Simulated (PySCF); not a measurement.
# WH4: single-point calculation

- system: WH4 (W(H)4), multiplicity 3
- method: UKS PBE0, W def2-SVP with ECP60, H def2-SVP; non-relativistic Hamiltonian with a scalar-relativistic core potential; density fitting (PySCF 2.14.0)

It belongs to a series of runs on one base structure; here: the relaxed geometry in its symmetry frame.

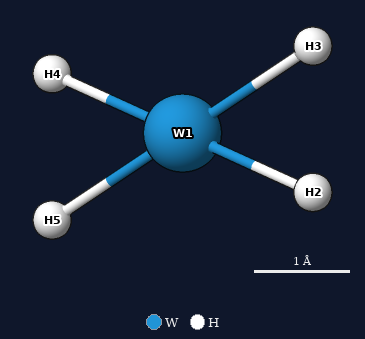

Figure 1. The structure as given in the input (ball-and-stick view, seen at a tilt; atoms are numbered from 1 in the order of the input). Sticks mark near contacts.

### The input
```python
mol = gto.M(atom='''
W      0.00000    -0.00000     0.00000
H      1.70804     0.60407     0.00000
H      0.60407     1.70804     0.00000
H     -1.70804    -0.60407    -0.00000
H     -0.60407    -1.70804    -0.00000''',
    basis={'W': 'def2-SVP', 'H': 'def2-SVP'},
    ecp={'W': 'def2-SVP'},
    charge=0, spin=2)
mf = dft.UKS(mol, xc='PBE0')
mf.grids.atom_grid = (50, 194)  # f atoms: at least (60, 302), unpruned
mf = mf.density_fit()  # W def2-universal-JKFIT, H def2-universal-JKFIT
mf.conv_tol = 1e-08; mf.max_cycle = 55
mf.kernel(dm0)
```

The script is an equivalent of the set-up of the self-consistent field. The run itself was carried out by a driver, which started from the orbitals of the step before it where there was one and computed the further properties.

Hardware: 2 threads of Intel Xeon @ 2.70GHz, 189 GiB of memory available, shared host.

Launch command:
```bash
OMP_NUM_THREADS=2 python <driver script>
```

### Output
```
init E= -68.7727880480657
  HOMO = -0.176004481754  LUMO = -0.163359459971  gap/eV = 0.34409
cycle= 1 E= -69.014184063321  delta_E= -0.241  |g|= 0.406  |ddm|= 1.82
cycle= 2 E= -68.6409251458859  delta_E= 0.373  |g|= 0.832  |ddm|= 2.09
  HOMO = -0.175240611919  LUMO = -0.16616248583  gap/eV = 0.24703
cycle= 3 E= -69.1855490076544  delta_E= -0.545  |g|= 0.0785  |ddm|=  1.4
  HOMO = -0.199876714063  LUMO = -0.120104818178  gap/eV = 2.17070
cycle= 4 E= -69.1912214479524  delta_E= -0.00567  |g|= 0.0356  |ddm|= 0.162
  HOMO = -0.211721544122  LUMO = -0.113674034129  gap/eV = 2.66801
cycle= 5 E= -69.1936201061465  delta_E= -0.0024  |g|= 0.0152  |ddm|= 0.133
  HOMO = -0.21440929505  LUMO = -0.112895654489  gap/eV = 2.76233
cycle= 6 E= -69.1954729842175  delta_E= -0.00185  |g|= 0.0116  |ddm|= 0.16
  HOMO = -0.21741628775  LUMO = -0.116109778622  gap/eV = 2.75669
cycle= 7 E= -69.19709789585  delta_E= -0.00162  |g|= 0.0107  |ddm|= 0.152
  HOMO = -0.220021445647  LUMO = -0.122458368105  gap/eV = 2.65483
cycle= 8 E= -69.1993905660982  delta_E= -0.00229  |g|= 0.0105  |ddm|= 0.225
  HOMO = -0.219732427545  LUMO = -0.121172781449  gap/eV = 2.68194
cycle= 9 E= -69.1996335938105  delta_E= -0.000243  |g|= 0.0117  |ddm|= 0.0274
  HOMO = -0.227370275082  LUMO = -0.146498073154  gap/eV = 2.20064
cycle= 10 E= -69.2034595267986  delta_E= -0.00383  |g|= 0.0272  |ddm|= 0.557
  HOMO = -0.231114720208  LUMO = -0.16122654533  gap/eV = 1.90175
cycle= 11 E= -69.2026053921816  delta_E= 0.000854  |g|= 0.0528  |ddm|= 0.127
  HOMO = -0.229232799496  LUMO = -0.15257713595  gap/eV = 2.08591
cycle= 12 E= -69.2033191291433  delta_E= -0.000714  |g|= 0.0379  |ddm|= 0.0217
  HOMO = -0.227763818564  LUMO = -0.148181891633  gap/eV = 2.16553
cycle= 13 E= -69.2035165024307  delta_E= -0.000197  |g|= 0.0326  |ddm|= 0.119
  HOMO = -0.225547145596  LUMO = -0.13964606333  gap/eV = 2.33749
cycle= 14 E= -69.2039933438916  delta_E= -0.000477  |g|= 0.0162  |ddm|= 0.0408
  HOMO = -0.223613342079  LUMO = -0.132600977129  gap/eV = 2.47657
cycle= 15 E= -69.2041421770477  delta_E= -0.000149  |g|= 0.00213  |ddm|= 0.031
  HOMO = -0.223371101008  LUMO = -0.131695465772  gap/eV = 2.49462
cycle= 16 E= -69.2041445408795  delta_E= -2.36e-06  |g|= 0.000375  |ddm|= 0.0043
  HOMO = -0.223307800751  LUMO = -0.131475895933  gap/eV = 2.49887
cycle= 17 E= -69.20414468114  delta_E= -1.4e-07  |g|= 0.00014  |ddm|= 0.0031
  HOMO = -0.223326377197  LUMO = -0.131540613157  gap/eV = 2.49762
cycle= 18 E= -69.2041446934055  delta_E= -1.23e-08  |g|= 2.59e-06  |ddm|= 0.000398
  HOMO = -0.223326672306  LUMO = -0.131541546116  gap/eV = 2.49760
cycle= 19 E= -69.2041446934152  delta_E= -9.75e-12  |g|= 8.81e-08  |ddm|= 2.01e-05
  HOMO = -0.223326684154  LUMO = -0.131541567037  gap/eV = 2.49760
```

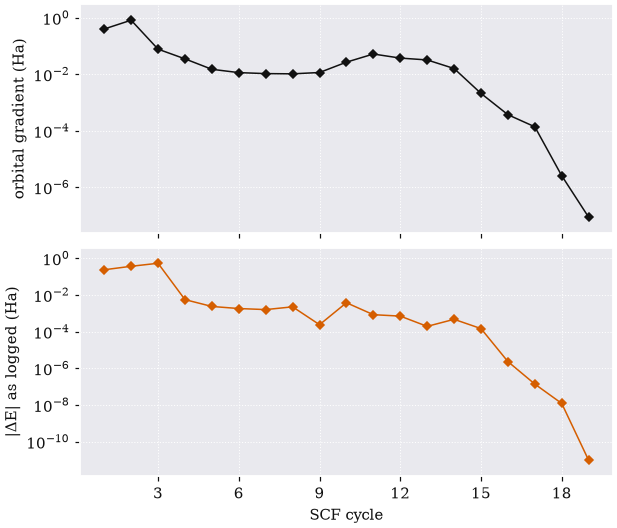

Figure 2. Convergence of the self-consistent field: orbital gradient and size of the energy change against the SCF cycle. The residual falls unevenly and jumps up by a factor of two or more 2 times on the way down.

```
Extra cycle  E= -69.2041446934149  delta_E= 3.13e-13  |g|= 2.31e-08  |ddm|= 2.32e-07
converged SCF energy = -69.2041446934149  <S^2> = 3.0402433  2S+1 = 3.6278055
```

### Key numbers

- outcome: converged
- total energy: −69.204145 hartree
- ⟨S²⟩: 3.040
- dipole moment: 0.00 D
- wall time: 2.4 s (CPU time 4.7 s)
- peak memory: 0.49 GiB

### Notes

⟨S²⟩ is 3.04 against 2.00 for a pure state: the solution is spin-contaminated.
